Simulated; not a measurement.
C₁₆H: geometry relaxation (part 1 of 2)

The run: geometry relaxation of C₁₆H (defect cell, 17 atoms in the cell). Method and program: DFT PBEsol, scalar-relativistic, plane waves, PAW, spin-polarised.

It belongs to a series of runs on one base structure; here: end point B relaxed. Figures and captions count atoms from 1; the log counts them from 0 in places.

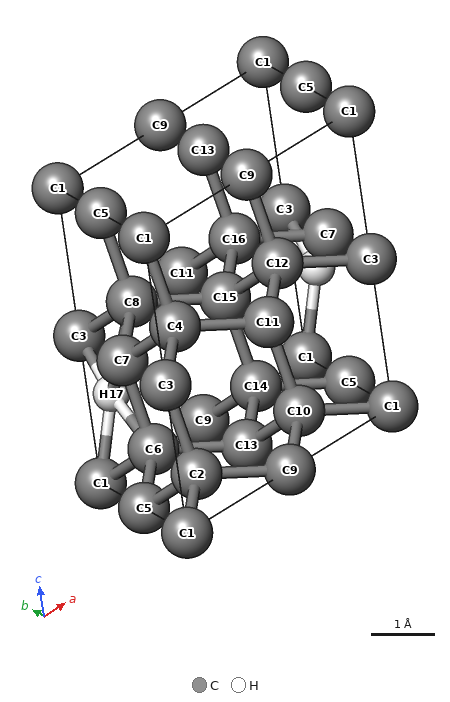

**Figure 1.** The structure as given in the input (ball-and-stick view of the cell of the calculation, seen slightly off an axis; atoms are numbered from 1 in the order of the input). An atom can appear more than once, as a periodic image. Near neighbours in the periodic cell (some may lie outside the picture): C has 4 C at 1.55 Å and 1 H at 1.45 to 1.51 Å; C has 4 C at 1.55 Å; H has 6 C at 1.45 to 1.51 Å.

The input:
```yaml
crystal:
  lattice:
    - [0.0, 3.57, 3.57]
    - [3.57, 0.0, 3.57]
    - [3.57, 3.57, 0.0]
  atoms:
    - { symbol: C, position: [0.0, 0.0, 0.0] }
    - { symbol: C, position: [0.125, 0.125, 0.125] }
    - { symbol: C, position: [0.0, 0.0, 0.5] }
    - { symbol: C, position: [0.125, 0.125, 0.625] }
    - { symbol: C, position: [0.0, 0.5, 0.0] }
    - { symbol: C, position: [0.125, 0.625, 0.125] }
    - { symbol: C, position: [0.0, 0.5, 0.5] }
    - { symbol: C, position: [0.125, 0.625, 0.625] }
    - { symbol: C, position: [0.5, 0.0, 0.0] }
    - { symbol: C, position: [0.625, 0.125, 0.125] }
    - { symbol: C, position: [0.5, 0.0, 0.5] }
    - { symbol: C, position: [0.625, 0.125, 0.625] }
    - { symbol: C, position: [0.5, 0.5, 0.0] }
    - { symbol: C, position: [0.625, 0.625, 0.125] }
    - { symbol: C, position: [0.5, 0.5, 0.5] }
    - { symbol: C, position: [0.625, 0.625, 0.625] }
    - { symbol: H, position: [1.04376713, 0.82383689, 0.31484023], spin: 1.0 }
magnetization:
  spin_polarized: true
basis:
  ecutwfc: 420.0
kpoints:
  mp_grid: { grid: [3, 3, 3] }
hamiltonian:
  xc: pbesol
scf:
  occupations: { method: gaussian, width: 0.05 }
  lower_state_search: "off"
relax:
  f_tol: 0.03
  max_steps: 60
  adjacent_minimum: "off"
output:
  write_density: true
  write_potential: true
  elf: true
  volumetric_format: npy
```

Hardware: 2 threads of AMD EPYC (Zen 5), 16 GiB of memory available, shared host.

Run as:
```bash
dft run input.yaml --threads 2 --pin off --max-ram 5120MiB --backend cpu --events-out ev --progress --plain --runs-dir out
```

Log:
```
Engine: dft, x86_64-unknown-linux-gnu
Pseudopotentials: kind: paw
Pseudopotential: C, paw, valence charge 4, recommended cutoff 420 eV (normal), C.paw
Pseudopotential: H, paw, valence charge 1, recommended cutoff 420 eV (normal), H.paw
Functional definition: PBEsol
  exchange = pbesol_x
  correlation = pbesol_c
Crystal: 17 atoms, lattice volume = 90.999 Å³
Basis set: ecut = 420 eV, 1807 PW (Γ), exchange–correlation on 72×72×72 points (8 copies of the dense FFT grid, shifted against one another)
Bands: 50, of which v1, the nominal top of the filled ones, is band 33 counted from 1 (32 counted from 0)
Symmetry: 1 space group operations
Space group: P1 (ITA 1), of the structure as read, at distance tolerance 4.5e-5 Å
Magnetic group: BNS 1.1 (UNI 1), of the structure as read, at distance tolerance 4.5e-5 Å
k-points: 14 of 27 (time reversal used)
Non-local potential: C, projectors of the file, l = 0: 2, l = 1: 2, l = 2: 1
Non-local potential: H, projectors of the file, l = 0: 2, l = 1: 1
PAW form: soft (Blöchl's): semilocal exchange-correlation on the pseudo side does not see the compensation charge
PAW frozen core: C, regenerated for the run's functional, and the local potential with it (the file was generated under x = pbe(κ = 0.804, μ = 0.2195149727645171), c = pbe(β = 0.06672455060314922))
PAW one-centre angular grid: C, 110 points (default); XC on 64 Gauss nodes
PAW one-centre angular grid: H, 110 points (default); XC on 64 Gauss nodes
Initial density: superposition of atomic densities (chi_scale 0.1, normalization cell)
Starting moments: Σ|m| = 1 μB on 1 of 17 sites
Initial wavefunctions: pseudopotential atomic-orbital guess
Functional: x = pbesol(κ = 0.804, μ = 0.12345679012345678), c = pbesol(β = 0.046)
SCF iter   1: F=—  HF=-3959.408999 eV  |F-HF|=—  |Δ(HF+E_count)|=         —  Δρ=6.92e-2 (↑6.92e-2 ↓6.79e-2)  dr2=1.16e1  dr2_m=1.32e-1  M=0.556 μB ∫|m|=0.573 μB  β_m=0.30  ethr=3.10e-3  ⟨swp⟩=6.5  Hψ=6229  notcnv=0  defer=59
preconditioner: auto → Kerker (q_TF=auto, 2.580 Å⁻¹)  [metal: Δε(μ)=0.006 eV  Ē_g=17.231 eV  σ=0.050 eV  W_gap=0.06  n_scr=26 (ndim 8)  ℏωp=31.4 eV  f_vac=0.000  D(μ)=2.50/eV (n_scr^D=14)]
spin=Collinear: Kerker preconditioning applied to the charge; magnetization (m = ρ↑ − ρ↓) channel mixes plain (no charge-response kernel on spin).
SCF iter   2: F=—  HF=-3958.065939 eV  |F-HF|=—  |Δ(HF+E_count)|=    1.34e0  Δρ=5.22e-2 (↑5.22e-2 ↓5.14e-2)  dr2=6.84e0  dr2_m=7.81e-2  M=0.555 μB ∫|m|=0.568 μB  β_m=0.30  ethr=3.10e-3  ⟨swp⟩=2.2  Hψ=1925  notcnv=0  defer=327
SCF iter   3: F=—  HF=-3955.506450 eV  |F-HF|=—  |Δ(HF+E_count)|=    2.56e0  Δρ=1.23e-2 (↑1.03e-2 ↓1.23e-2)  dr2=8.37e-2  dr2_m=5.54e-2  M=0.458 μB ∫|m|=0.475 μB  β_m=0.30  ethr=3.10e-3  ⟨swp⟩=3.1  Hψ=2264  notcnv=0  defer=327
SCF iter   4: F=—  HF=-3955.633069 eV  |F-HF|=—  |Δ(HF+E_count)|=   1.27e-1  Δρ=9.96e-3 (↑9.05e-3 ↓9.96e-3)  dr2=4.67e-2  dr2_m=4.46e-2  M=0.341 μB ∫|m|=0.371 μB  β_m=0.30  ethr=1.29e-4  ⟨swp⟩=2.4  Hψ=1811  notcnv=0  defer=323
SCF iter   5: F=—  HF=-3955.756851 eV  |F-HF|=—  |Δ(HF+E_count)|=   1.24e-1  Δρ=5.80e-3 (↑5.78e-3 ↓5.80e-3)  dr2=1.29e-3  dr2_m=2.74e-2  M=0.333 μB ∫|m|=0.357 μB  β_m=0.30  ethr=7.18e-5  ⟨swp⟩=2.0  Hψ=2109  notcnv=0  defer=323
SCF iter   6: F=—  HF=-3955.771840 eV  |F-HF|=—  |Δ(HF+E_count)|=   1.50e-2  Δρ=4.44e-3 (↑4.44e-3 ↓4.39e-3)  dr2=2.87e-4  dr2_m=1.61e-2  M=0.333 μB ∫|m|=0.352 μB  β_m=0.30  ethr=1.99e-6  ⟨swp⟩=2.6  Hψ=2091  notcnv=0  defer=323
SCF iter   7: F=—  HF=-3955.783684 eV  |F-HF|=—  |Δ(HF+E_count)|=   1.18e-2  Δρ=3.41e-3 (↑3.41e-3 ↓3.41e-3)  dr2=3.10e-5  dr2_m=9.67e-3  M=0.330 μB ∫|m|=0.346 μB  β_m=0.30  ethr=4.41e-7  ⟨swp⟩=2.6  Hψ=2022  notcnv=0  defer=323
SCF iter   8: F=—  HF=-3955.789278 eV  |F-HF|=—  |Δ(HF+E_count)|=   5.59e-3  Δρ=2.98e-3 (↑2.98e-3 ↓2.91e-3)  dr2=3.03e-5  dr2_m=7.24e-3  M=0.302 μB ∫|m|=0.318 μB  β_m=0.30  ethr=4.77e-8  ⟨swp⟩=2.9  Hψ=2325  notcnv=0  defer=323
Mixer restart at iter 8: flushing history
spin-set hold released at iteration 8 (site moments contracting): the magnetisation degrees of freedom join the quasi-Newton model from the next iteration; the mixer history was flushed
SCF iter   9: F=—  HF=-3955.793730 eV  |F-HF|=—  |Δ(HF+E_count)|=   4.45e-3  Δρ=3.11e-3 (↑3.11e-3 ↓2.89e-3)  dr2=1.23e-4  dr2_m=7.50e-3  M=0.242 μB ∫|m|=0.262 μB  β_m=0.65  ethr=4.67e-8  ⟨swp⟩=2.8  Hψ=2326  notcnv=0  defer=323
SCF iter  10: F=—  HF=-3955.800714 eV  |F-HF|=—  |Δ(HF+E_count)|=   6.98e-3  Δρ=3.50e-3 (↑3.50e-3 ↓3.05e-3)  dr2=4.29e-4  dr2_m=8.92e-3  M=0.144 μB ∫|m|=0.171 μB  β_m=0.79  ethr=4.67e-8  ⟨swp⟩=3.1  Hψ=2646  notcnv=0  defer=323
SCF iter  11: F=—  HF=-3955.789458 eV  |F-HF|=—  |Δ(HF+E_count)|=   1.13e-2  Δρ=2.96e-3 (↑2.96e-3 ↓2.63e-3)  dr2=3.24e-4  dr2_m=6.47e-3  M=0.319 μB ∫|m|=0.346 μB  β_m=0.77  ethr=4.67e-8  ⟨swp⟩=3.5  Hψ=2994  notcnv=0  defer=323
SCF iter  12: F=—  HF=-3955.781337 eV  |F-HF|=—  |Δ(HF+E_count)|=   8.12e-3  Δρ=4.10e-3 (↑4.10e-3 ↓3.51e-3)  dr2=7.16e-4  dr2_m=1.20e-2  M=0.333 μB ∫|m|=0.369 μB  β_m=0.06  ethr=4.67e-8  ⟨swp⟩=3.1  Hψ=2748  notcnv=0  defer=323
SCF iter  13: F=—  HF=-3955.789136 eV  |F-HF|=—  |Δ(HF+E_count)|=   7.80e-3  Δρ=3.03e-3 (↑3.03e-3 ↓2.64e-3)  dr2=3.21e-4  dr2_m=6.66e-3  M=0.321 μB ∫|m|=0.348 μB  β_m=0.10  ethr=4.67e-8  ⟨swp⟩=3.1  Hψ=2816  notcnv=0  defer=323
SCF iter  14: F=—  HF=-3955.810541 eV  |F-HF|=—  |Δ(HF+E_count)|=   2.14e-2  Δρ=2.21e-3 (↑2.21e-3 ↓1.97e-3)  dr2=2.05e-4  dr2_m=3.62e-3  M=0.111 μB ∫|m|=0.131 μB  β_m=0.43  ethr=4.67e-8  ⟨swp⟩=4.7  Hψ=3239  notcnv=0  defer=323
SCF iter  15: F=—  HF=-3955.813531 eV  |F-HF|=—  |Δ(HF+E_count)|=   2.99e-3  Δρ=1.95e-3 (↑1.95e-3 ↓9.80e-4)  dr2=1.73e-3  dr2_m=1.68e-3  M=-0.111 μB ∫|m|=0.123 μB  β_m=0.64  ethr=4.67e-8  ⟨swp⟩=4.6  Hψ=4079  notcnv=0  defer=324
SCF iter  16: F=—  HF=-3955.811404 eV  |F-HF|=—  |Δ(HF+E_count)|=   2.13e-3  Δρ=2.52e-3 (↑2.52e-3 ↓1.55e-3)  dr2=1.77e-3  dr2_m=3.34e-3  M=-0.111 μB ∫|m|=0.129 μB  β_m=0.64  ethr=4.67e-8  ⟨swp⟩=2.9  Hψ=2471  notcnv=0  defer=312
SCF iter  17: F=—  HF=-3955.815031 eV  |F-HF|=—  |Δ(HF+E_count)|=   3.63e-3  Δρ=3.52e-4 (↑2.36e-4 ↓3.52e-4)  dr2=2.20e-4  dr2_m=3.68e-5  M=-0.074 μB ∫|m|=0.075 μB  β_m=0.82  ethr=4.67e-8  ⟨swp⟩=4.2  Hψ=3040  notcnv=0  defer=312
SCF iter  18: F=—  HF=-3955.814839 eV  |F-HF|=—  |Δ(HF+E_count)|=   1.92e-4  Δρ=8.83e-4 (↑8.83e-4 ↓3.85e-4)  dr2=4.50e-4  dr2_m=3.10e-4  M=-0.111 μB ∫|m|=0.116 μB  β_m=0.91  ethr=4.67e-8  ⟨swp⟩=3.3  Hψ=2902  notcnv=0  defer=306  recentre
SCF iter  19: F=—  HF=-3955.814883 eV  |F-HF|=—  |Δ(HF+E_count)|=   4.34e-5  Δρ=6.62e-4 (↑6.62e-4 ↓3.60e-4)  dr2=1.68e-4  dr2_m=2.08e-4  M=-0.110 μB ∫|m|=0.115 μB  β_m=0.96  ethr=4.67e-8  ⟨swp⟩=2.2  Hψ=2069  notcnv=0  defer=306
SCF iter  20: F=—  HF=-3955.815098 eV  |F-HF|=—  |Δ(HF+E_count)|=   2.15e-4  Δρ=1.06e-4 (↑1.05e-4 ↓1.06e-4)  dr2=1.53e-7  dr2_m=9.26e-6  M=-0.096 μB ∫|m|=0.097 μB  β_m=0.98  ethr=4.67e-8  ⟨swp⟩=3.0  Hψ=2453  notcnv=0  defer=306
iter 21 did not close the SCF: its close was put off for a magnetic moment that had not settled (scf_convergence_deferred on its scf_iter line)
SCF iter  21: F=-3955.815121 eV  HF=-3955.815121 eV  |F-HF|=5.18e-8  |Δ(HF+E_count)|=   2.30e-5  Δρ=1.77e-5 (↑1.16e-5 ↓1.77e-5)  dr2=1.59e-7  dr2_m=1.59e-7  M=-0.102 μB ∫|m|=0.104 μB  β_m=0.98  ethr=2.35e-10  ⟨swp⟩=9.6  Hψ=8474  notcnv=0
iter 22 did not close the SCF: its close was put off for a magnetic moment that had not settled (scf_convergence_deferred on its scf_iter line)
SCF iter  22: F=-3955.815121 eV  HF=-3955.815121 eV  |F-HF|=1.78e-8  |Δ(HF+E_count)|=   2.39e-7  Δρ=5.51e-6 (↑5.51e-6 ↓4.55e-6)  dr2=4.50e-9  dr2_m=2.05e-8  M=-0.103 μB ∫|m|=0.105 μB  β_m=0.99  ethr=2.35e-10  ⟨swp⟩=6.0  Hψ=7304  notcnv=0
SCF iter  23: F=-3955.815121 eV  HF=-3955.815121 eV  |F-HF|=2.99e-9  |Δ(HF+E_count)|=   3.30e-8  Δρ=1.96e-6 (↑1.94e-6 ↓1.96e-6)  dr2=3.01e-10  dr2_m=3.12e-9  M=-0.103 μB ∫|m|=0.105 μB  ethr=6.92e-12  ⟨swp⟩=5.0  Hψ=6470  notcnv=0
SCF 1 converged in 23 iterations: F = -3955.815121 eV  dr2 = 3.01e-10
  greatest PAW one-centre occupation: 0.653 electrons in one spin orbital (limit 2), on the C atom at site 3 (counted from 0), in its partial waves of l = 0
relax step   1: F+E_penalty+E_count = -3955.81512093 eV  Δ(F+E_penalty+E_count) = +0.000e0 eV  max|allowed force component| = 1.534e0 eV/Å  Δτ_max = 0.0000 Å  (23 SCF iters, dr2 threshold 2.25e-5 eV, accepted)
Initial density: handed on by an earlier stage of this run
Starting moments: Σ|m| = 1 μB on 1 of 17 sites; this step starts from the density that it was given
Initial wavefunctions: those handed on with the density
[...]
preconditioner: auto → Kerker (q_TF=auto, 2.580 Å⁻¹)  [metal: Δε(μ)=0.005 eV  Ē_g=17.064 eV  σ=0.050 eV  W_gap=0.06  n_scr=26 (ndim 8)  ℏωp=31.4 eV  f_vac=0.000  D(μ)=2.97/eV (n_scr^D=14)]
spin=Collinear: Kerker preconditioning applied to the charge; magnetization (m = ρ↑ − ρ↓) channel mixes plain (no charge-response kernel on spin).
  greatest PAW one-centre occupation: 0.654 electrons in one spin orbital (limit 2), on the C atom at site 3 (counted from 0), in its partial waves of l = 0
relax step   2: F+E_penalty+E_count = -3955.92291463 eV  Δ(F+E_penalty+E_count) = -1.078e-1 eV  max|allowed force component| = 8.643e-1 eV/Å  Δτ_max = 0.0254 Å  (6 SCF iters, dr2 threshold 1.00e-4 eV, accepted)
preconditioner: auto → Resta (q_TF=auto, 2.580 Å⁻¹)  ε∞=4.4  [insulator: Δε(μ)=0.476 eV  Ē_g=17.033 eV  σ=0.050 eV  W_gap=0.58  n_scr=26 (ndim 8)  ℏωp=31.4 eV  f_vac=0.000  D(μ)=3.79/eV (n_scr^D=26)  ε∞_Penn≈4.4]
spin=Collinear: Resta preconditioning applied to the charge; magnetization (m = ρ↑ − ρ↓) channel mixes plain (no charge-response kernel on spin).
  greatest PAW one-centre occupation: 0.658 electrons in one spin orbital (limit 2), on the C atom at site 3 (counted from 0), in its partial waves of l = 0
relax step   3: F+E_penalty+E_count = -3956.03088823 eV  Δ(F+E_penalty+E_count) = -1.080e-1 eV  max|allowed force component| = 5.703e-1 eV/Å  Δτ_max = 0.1020 Å  (8 SCF iters, dr2 threshold 4.67e-5 eV, accepted)
preconditioner: auto → Resta (q_TF=auto, 2.580 Å⁻¹)  ε∞=4.4  [insulator: Δε(μ)=0.476 eV  Ē_g=17.007 eV  σ=0.050 eV  W_gap=0.70  n_scr=26 (ndim 8)  ℏωp=31.4 eV  f_vac=0.000  D(μ)=3.94/eV (n_scr^D=26)  ε∞_Penn≈4.4]
spin=Collinear: Resta preconditioning applied to the charge; magnetization (m = ρ↑ − ρ↓) channel mixes plain (no charge-response kernel on spin).
relax step   4: F+E_penalty+E_count = -3956.18639678 eV  Δ(F+E_penalty+E_count) = -1.555e-1 eV  max|allowed force component| = 8.700e-1 eV/Å  Δτ_max = 0.1559 Å  (7 SCF iters, dr2 threshold 1.00e-4 eV, accepted)
preconditioner: auto → Kerker (q_TF=auto, 2.580 Å⁻¹)  [metal: Δε(μ)=0.001 eV  Ē_g=17.014 eV  σ=0.050 eV  W_gap=0.01  n_scr=26 (ndim 8)  ℏωp=31.4 eV  f_vac=0.000  D(μ)=2.51/eV (n_scr^D=14)]
spin=Collinear: Kerker preconditioning applied to the charge; magnetization (m = ρ↑ − ρ↓) channel mixes plain (no charge-response kernel on spin).
relax step   5: F+E_penalty+E_count = -3956.41861253 eV  Δ(F+E_penalty+E_count) = -2.322e-1 eV  max|allowed force component| = 7.068e-1 eV/Å  Δτ_max = 0.2000 Å  (6 SCF iters, dr2 threshold 1.00e-4 eV, accepted)
preconditioner: auto → Kerker (q_TF=auto, 2.580 Å⁻¹)  [metal: Δε(μ)=0.000 eV  Ē_g=17.022 eV  σ=0.050 eV  W_gap=0.00  n_scr=26 (ndim 8)  ℏωp=31.4 eV  f_vac=0.000  D(μ)=2.51/eV (n_scr^D=14)]
spin=Collinear: Kerker preconditioning applied to the charge; magnetization (m = ρ↑ − ρ↓) channel mixes plain (no charge-response kernel on spin).
  greatest PAW one-centre occupation: 0.657 electrons in one spin orbital (limit 2), on the C atom at site 3 (counted from 0), in its partial waves of l = 0
relax step   6: F+E_penalty+E_count = -3956.52107335 eV  Δ(F+E_penalty+E_count) = -1.025e-1 eV  max|allowed force component| = 3.521e-2 eV/Å  Δτ_max = 0.1694 Å  (5 SCF iters, dr2 threshold 1.00e-4 eV, accepted)
preconditioner: auto → Resta (q_TF=auto, 2.580 Å⁻¹)  ε∞=4.4  [insulator: Δε(μ)=0.781 eV  Ē_g=17.022 eV  σ=0.050 eV  W_gap=0.50  n_scr=26 (ndim 8)  ℏωp=31.4 eV  f_vac=0.000  D(μ)=2.53/eV (n_scr^D=14)  ε∞_Penn≈4.4]
spin=Collinear: Resta preconditioning applied to the charge; magnetization (m = ρ↑ − ρ↓) channel mixes plain (no charge-response kernel on spin).
relax step   7: F+E_penalty+E_count = -3956.52107344 eV  Δ(F+E_penalty+E_count) = -9.499e-8 eV  max|allowed force component| = 3.525e-2 eV/Å  Δτ_max = 0.0000 Å  (4 SCF iters, accepted)
preconditioner: auto → Resta (q_TF=auto, 2.580 Å⁻¹)  ε∞=4.4  [insulator: Δε(μ)=0.782 eV  Ē_g=17.022 eV  σ=0.050 eV  W_gap=0.50  n_scr=26 (ndim 8)  ℏωp=31.4 eV  f_vac=0.000  D(μ)=2.53/eV (n_scr^D=14)  ε∞_Penn≈4.4]
spin=Collinear: Resta preconditioning applied to the charge; magnetization (m = ρ↑ − ρ↓) channel mixes plain (no charge-response kernel on spin).
relax step   8: F+E_penalty+E_count = -3956.52114628 eV  Δ(F+E_penalty+E_count) = -7.284e-5 eV  max|allowed force component| = 4.604e-3 eV/Å  Δτ_max = 0.0030 Å  (5 SCF iters, accepted)
```

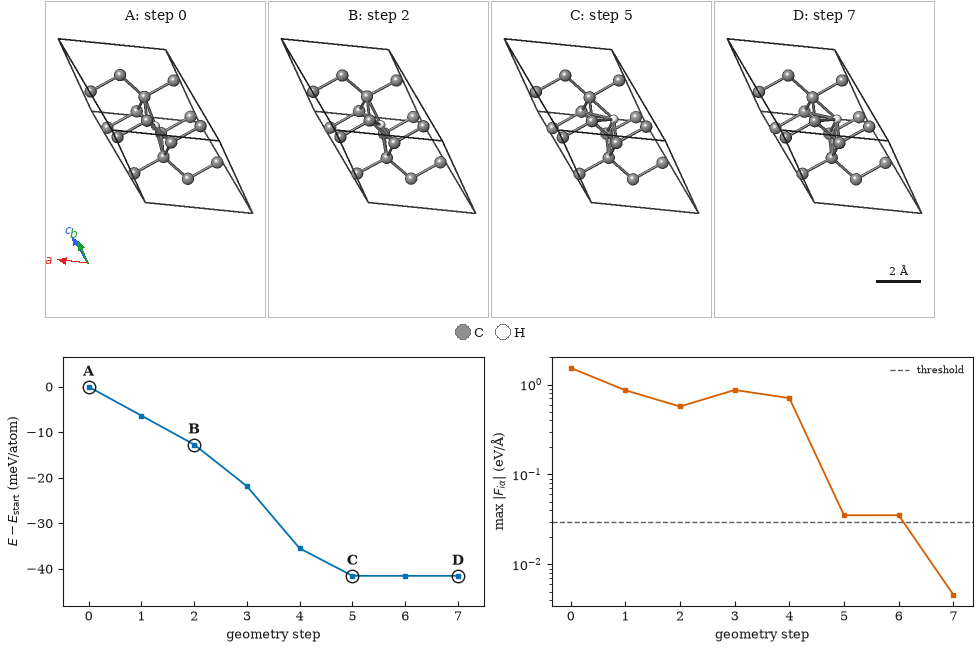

**Figure 2.** Frames of the relaxation (ball-and-stick view of the cell of the calculation (origin shifted), seen at an oblique angle) above the curves, on which the letters mark them (the first geometry is step 0 here and step 1 in the log).

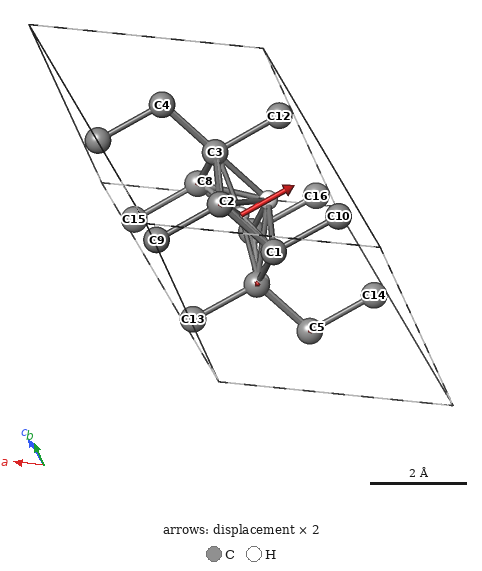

**Figure 3.** Start (faint) and end (solid) with the displacements as red arrows, magnified 2 times (ball-and-stick view of the cell of the calculation (origin shifted), seen at an oblique angle). Over 7 geometry steps the energy falls by 41.5 meV per atom. The largest force component goes from 1.5 to 0.0046 eV/Å. The atom that moves furthest is H17 (0.66 Å). By element the largest moves are H 0.66 Å, C 0.06 Å. The cell stays as it was. Among the contacts that change: C11–H17 2.242 → 1.545 Å, C2–H17 1.474 → 1.807 Å, C6–H17 1.501 → 1.807 Å, C8–H17 1.512 → 1.807 Å. Among the angles that change: C1–H17–C8 174.2° → 125.2°, C4–C3–H17 153.4° → 180.0°, C4–C7–H17 153.6° → 180.0°. (Atoms are counted from 1 in the order of the input.)

```
NSCF: frozen V_eff on 14 k-points
the band table was solved once a step of the walk had ended and its energy, with any forces and stress, was formed, with the checks that follow a solve (7072 applications of the Hamiltonian). They found nothing against the state; the energy, forces and stress were not computed again (output.eigenvalues in the input reference)
Magnetization: 0.1106 μB (32.5553 up, 32.4447 down)
Absolute magnetization: 0.1138 μB (∫|ρ↑−ρ↓|, with the PAW one-centre terms)
Spin contamination: 0.0002 ħ² per cell (⟨S²⟩ above its minimum at these occupations)
Per-site moments (μB) at R_I (Å): [(0.0008110202204445921, 0.637497042608714), (0.0022736989583224993, 0.6319064186578234), (0.0008112785242168068, 0.6375472699911403), (0.010016058933536572, 0.6377633948284877), (0.001127572304335791, 0.6318895568386245), (0.0022726865800515336, 0.6318963966767465), (0.0008115878528058282, 0.6376072363648788), (0.002271894847711003, 0.6318895568386245), (0.0011281160889861509, 0.631896241830214), (0.002276043585210145, 0.6318972740449189), (0.0008112606816441398, 0.6373565127764391), (0.002275404275064694, 0.631894460627549), (0.0011280355985287336, 0.6318912033204729), (0.0019741547773203176, 0.6396794583717482), (0.0011279821278143446, 0.6318913486361071), (0.002274712955051134, 0.6318912033204729), (0.03616627910951998, 0.6373565127764391)]
Free energy (F): -3956.521146 eV
Harris-Foulkes:  -3956.521146 eV  (|F-HF|=1.27e-11)
Internal energy: -3956.517982 eV  (E = F + TS)
E sigma→0 (E₀):  -3956.519564 eV
Entropy (-TS):   -0.003165 eV (-0.186 meV/atom)
Fermi energy:    15.908774 eV
--- Per-component energies (eV) ---
[...]
  E_band       = 290.547004
  E_kinetic    = 1493.006628
  E_local      = -957.775530  (includes V_loc(G=0)·N_el)
  E_nonlocal   = 430.065452
  E_hartree    = 206.482567
  E_xc         = -785.815172
  E_vxc        = -979.252057  (∫ρ·V_xc dr)
  E_paw        = -1525.304280  (= ΣΔE_a)
  E_vpaw       = -108.461678  (= ΣTr[D̂ρ^β])
  E_aug_tail   = -0.000955  (compensation charges beyond the density's cutoff)
  E_ewald      = -2817.514300
  E_core_change = 0.337608  (= ΣΔE_core)
  E_smearing   = -0.003165  (= −TS)
  E_closure    = 0.000000  (closes the sum)
  Σ components = -3956.521146   (vs F -3956.521146, Δ=0.00e0)
```

Run time: the PBEsol relaxation behind this (17 atoms in its input) took 20 s of wall time on 2 threads of AMD EPYC 9R45 (Zen 5). The machine was shared, and the program was a development build.
